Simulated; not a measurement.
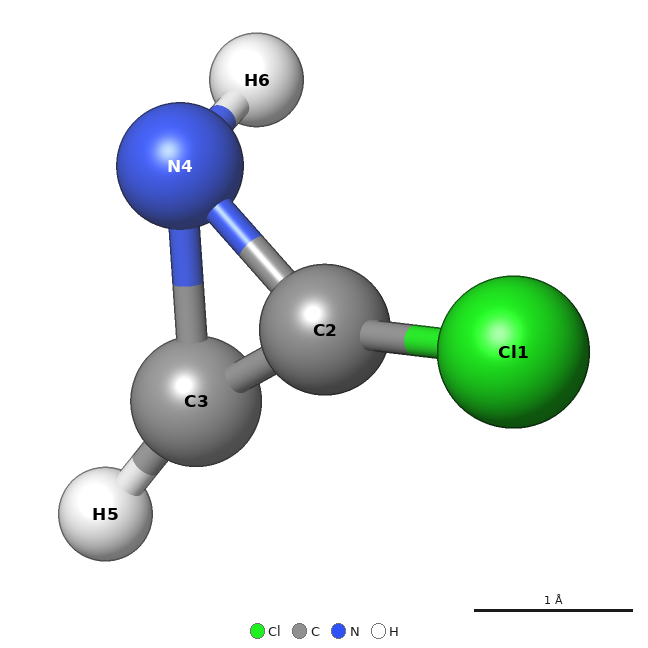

Simulated data, not a measurement (program: the program).

The species has charge +1 and is a spin doublet. Geometry: the geometry of the neutral molecule.

Describe the coordination of atom 4.

Answer. N4 has 3 neighbours (C2 at 1.46, C3 at 1.54, H6 at 1.02 Å); the arrangement is trigonal pyramidal.

Which bond is the longest?

Answer. Cl1–C2, 1.663 Å.

What is the dihedral angle Cl1–C2–N4–C3?

Answer. 175° in size, that is anti.

Run time: the PBE-D4/def2-TZVPP run behind this (6 atoms in its input) needed 3.3 s of wall time on 2 threads (processor not recorded). The program was a development build.
